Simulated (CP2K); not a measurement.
**CH6BFGeSi (SMILES [CH3][GeH]1[SiH2][B]1F): AM1**

What is the energy difference between two shapes of CH6BFGeSi at AM1? 

The results are computed with CP2K 2026.2.

2 further runs of the same task are left out: 1 that didn't finish, 1 set aside as unsound or not needed.

## Step 1: Starting point

CH6BFGeSi has 11 atoms, charge 0, and is taken as a singlet. SMILES: `[CH3][GeH]1[SiH2][B]1F`. The shape comes from a force field and isn't a relaxed structure.

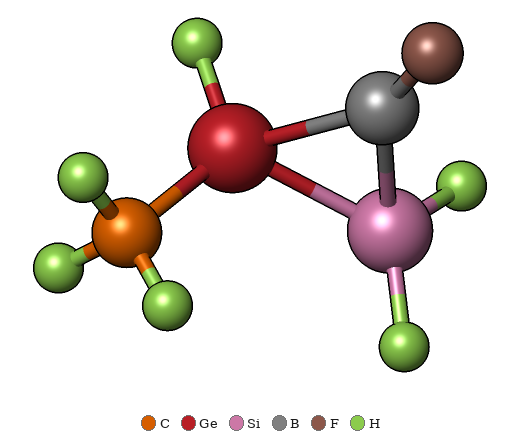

Viewed from a chosen angle; carbon orange, germanium red, silicon pink, boron grey, fluorine brown, hydrogen green.

## Step 2: A single-point energy at AM1

File mol.inp:

```
&FORCE_EVAL
   METHOD QUICKSTEP
   &DFT
      CHARGE 0
      MULTIPLICITY 1
      &QS
         METHOD AM1
         EPS_DEFAULT 1.0E-10
         &SE
            &COULOMB
               CUTOFF [angstrom] 50
               RC_RANGE [angstrom] 0
            &END
            &EXCHANGE
               CUTOFF [angstrom] 50
               RC_RANGE [angstrom] 0
            &END
         &END
      &END
      &POISSON
         PERIODIC NONE
         POISSON_SOLVER ANALYTIC
      &END
      &SCF
         SCF_GUESS ATOMIC
         EPS_SCF 1.0E-07
         MAX_SCF 80
         ADDED_MOS 2
         &DIAGONALIZATION
            ALGORITHM STANDARD
         &END
         &MIXING
            METHOD DIRECT_P_MIXING
            ALPHA 0.4
         &END
      &END
      &PRINT
         &MOMENTS
            PERIODIC F
            REFERENCE COM
            MAX_MOMENT 1
         &END
         &MO ON
            ENERGIES T
            OCCUPATION_NUMBERS T
            NDIGITS 6
            &EACH
               QS_SCF 0
            &END
            ADD_LAST NUMERIC
         &END
         &HIRSHFELD OFF
         &END
      &END
   &END
   ! structure
   &SUBSYS
      ! vacuum box
      &CELL
         ABC [angstrom] 14 14.2 13.9
         PERIODIC NONE
      &END
      &COORD
         C     -1.109600     0.770900    -1.151000
         Ge     0.327900    -0.342000    -0.686600
         Si     0.176500    -1.230600     1.228300
         B      1.409700     0.424600     1.021800
         F      2.197500     1.404300     1.600000
         H     -1.730800     1.095800    -0.251300
         H     -0.743300     1.743000    -1.632300
         H     -1.783800     0.302400    -1.882000
         H      1.325700    -0.825900    -1.724200
         H      1.027300    -2.435800     1.476300
         H     -1.031800    -0.963800     2.021500
      &END
      &TOPOLOGY
         &CENTER_COORDINATES
         &END
      &END
   &END
&END

&GLOBAL
   PROJECT_NAME mol
   RUN_TYPE ENERGY
   PRINT_LEVEL MEDIUM
&END
```

On the command line:

```bash
$ OMP_NUM_THREADS=1 cp2k.psmp mol.inp > mol.out
```

The program printed:

```text
CP2K| version string:                                       CP2K version 2026.2
[...]
 GLOBAL| Method name                                                        CP2K
[...]
 GLOBAL| Run type                                                         ENERGY
[...]
                             - Atoms:                                         11
[...]
                             - Spherical basis functions:                     26
[...]
 Number of electrons:                                                         28
[...]
     1 P_Mix/Diag. 0.40E+00    0.0     0.73982303       -28.3905198715 -2.84E+01
[...]
    34 DIIS/Diag.  0.49E-07    0.0     0.00000005       -34.1893840299 -3.55E-14
  *** SCF run converged in    34 steps ***
  Core-core repulsion energy [eV]:                           1625.49437769635301
  Core Hamiltonian energy [eV]:                             -1465.37820995464381
  Two-electron integral energy [eV]:                        -2180.91324079479045
  Electronic energy [eV]:                                   -2555.83483035203926
  Total energy [eV]:                                         -930.34045265568602
  Atomic reference energy [eV]:                               929.16403471804870
  Heat of formation [kcal/mol]:                               -27.12884427060081
[...]
 SE_DIPOLE| Moment [Debye]         -0.80286187       0.21628421      -3.56379819
 SE_DIPOLE| Derivative [a.u.]       0.00000000       0.00000000       0.00000000
 ENERGY| Total FORCE_EVAL ( QS ) energy [hartree]            -34.189384029858161
[...]
```

Wall time 0.94 s (1 thread of Intel Xeon 6975P-C (Granite Rapids), shared host); peak memory 0.18 GiB.

## Step 3: The distorted shape at the same level

File calc.inp:

```
&GLOBAL
  PROJECT_NAME calc
  RUN_TYPE ENERGY
  PRINT_LEVEL MEDIUM
&END GLOBAL

&FORCE_EVAL
  METHOD QS
  &DFT
    &QS
      METHOD AM1
      EPS_DEFAULT 1.0E-10
      &SE
        &COULOMB
          CUTOFF [angstrom] 50
          RC_RANGE [angstrom] 0
        &END COULOMB
        &EXCHANGE
          CUTOFF [angstrom] 50
          RC_RANGE [angstrom] 0
        &END EXCHANGE
      &END SE
    &END QS
    &POISSON
      PERIODIC NONE
      POISSON_SOLVER ANALYTIC
    &END POISSON
    &SCF
      SCF_GUESS ATOMIC
      EPS_SCF 1.0E-07
      MAX_SCF 80
      ADDED_MOS 2
      &DIAGONALIZATION
        ALGORITHM STANDARD
      &END DIAGONALIZATION
      &MIXING
        METHOD DIRECT_P_MIXING
        ALPHA 0.4
      &END MIXING
    &END SCF
    &PRINT
      &MOMENTS
        PERIODIC F
        REFERENCE COM
        MAX_MOMENT 1
      &END MOMENTS
      &MO ON
        ENERGIES T
        OCCUPATION_NUMBERS T
        NDIGITS 6
        &EACH
          QS_SCF 0
        &END EACH
        ADD_LAST NUMERIC
      &END MO
      &HIRSHFELD OFF
      &END HIRSHFELD
    &END PRINT
  &END DFT
  &SUBSYS
    &CELL
      ABC 14.1 14.2 13.9
      PERIODIC NONE
    &END CELL
    &COORD
      C     -1.174602     0.832892    -1.138642
      Ge     0.417851    -0.387597    -0.707704
      Si     0.184777    -1.296771     1.272064
      B      1.386768     0.368086     1.002397
      F      2.300344     1.486297     1.645686
      H     -1.735870     1.087221    -0.167014
      H     -0.633732     1.741139    -1.605034
      H     -1.783581     0.315975    -1.814174
      H      1.309983    -0.774036    -1.745728
      H      0.994933    -2.416271     1.518960
      H     -1.082595    -0.914985     2.107683
    &END COORD
    &TOPOLOGY
      &CENTER_COORDINATES
      &END CENTER_COORDINATES
    &END TOPOLOGY
  &END SUBSYS
&END FORCE_EVAL
```

On the command line:

```bash
$ OMP_NUM_THREADS=1 cp2k.psmp -i calc.inp -o calc.out
```

The program printed:

```text
CP2K| version string:                                       CP2K version 2026.2
[...]
 GLOBAL| Method name                                                        CP2K
[...]
 GLOBAL| Run type                                                         ENERGY
[...]
                             - Atoms:                                         11
[...]
                             - Spherical basis functions:                     26
[...]
 Number of electrons:                                                         28
[...]
     1 P_Mix/Diag. 0.40E+00    0.0     0.75399902       -28.5245398742 -2.85E+01
[...]
    30 DIIS/Diag.  0.40E-07    0.0     0.00000009       -34.1169045301 -2.84E-14
  *** SCF run converged in    30 steps ***
  Core-core repulsion energy [eV]:                           1583.61782604983364
  Core Hamiltonian energy [eV]:                             -1469.93348740146234
  Two-electron integral energy [eV]:                        -2084.10504763006065
  Electronic energy [eV]:                                   -2511.98601121649244
  Total energy [eV]:                                         -928.36818516665903
  Atomic reference energy [eV]:                               929.16403471804870
  Heat of formation [kcal/mol]:                                18.35272810090018
[...]
 SE_DIPOLE| Moment [Debye]          0.86913821       0.62791418      -2.66865657
 SE_DIPOLE| Derivative [a.u.]       0.00000000       0.00000000       0.00000000
 ENERGY| Total FORCE_EVAL ( QS ) energy [hartree]            -34.116904530122916
[...]
```

Wall time 0.93 s (1 thread of Intel Xeon 6975P-C (Granite Rapids), shared host); peak memory 0.18 GiB.

## Step 4: Outcome

At AM1:

| quantity | value |
| --- | --- |
| first shape: total energy | -34.18938 Eh |
| first shape: dipole moment | 3.66 D |
| first shape: HOMO energy | -8.92 eV |
| first shape: LUMO energy | -1.44 eV |
| first shape: HOMO–LUMO gap | 7.48 eV |
| first shape: heat of formation | -27.1 kcal/mol |
| distorted shape: total energy | -34.11690 Eh |
| distorted shape: dipole moment | 2.88 D |
| distorted shape: HOMO energy | -9.26 eV |
| distorted shape: LUMO energy | -1.60 eV |
| distorted shape: HOMO–LUMO gap | 7.66 eV |
| distorted shape: heat of formation | 18.4 kcal/mol |
| energy change with the atoms displaced | 1.972 eV |

**Reading.** With the atoms displaced the energy rises by 1.97 eV (190 kJ/mol). The first shape isn't relaxed at this level, so the change isn't measured from a minimum.
